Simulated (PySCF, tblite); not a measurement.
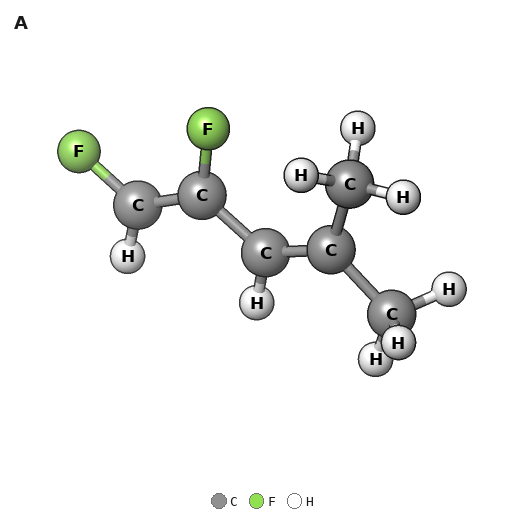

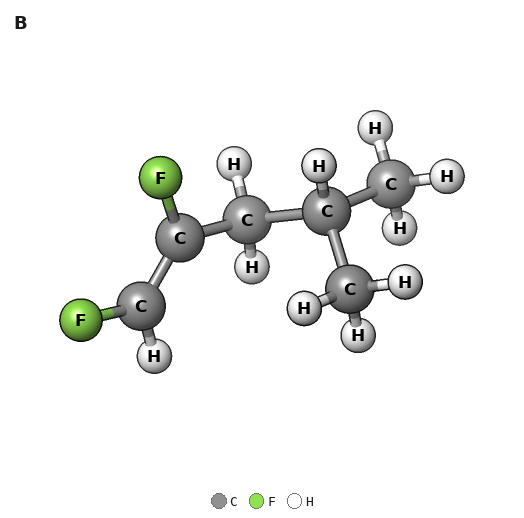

Two related species, optimised with GFN2-xTB; properties computed with PySCF 2.14.0. Both: charge 0, singlet.

Question. What are A and B?

Answer. A is C6H8F2 (CC(C)=C/C(F)=C/F), B is C6H10F2 (CC(C)C/C(F)=C/F).

Compare them. With B3LYP/def2-SVPD: dipole moment (D), HOMO–LUMO gap (eV), HOMO energy (Kohn–Sham orbital) (eV), lowest vertical singlet excitation (eV), mean static polarisability (bohr³).

```csv
quantity,A,B
dipole moment (D),2.89,2.82
HOMO–LUMO gap (eV),5.24,7.17
HOMO energy (Kohn–Sham orbital) (eV),−6.21,−7.07
lowest vertical singlet excitation (eV),5.38,6.21
mean static polarisability (bohr³),82.5,75.7
```

Each is one conformer, and GFN2-xTB frequency runs at these geometries show minima.
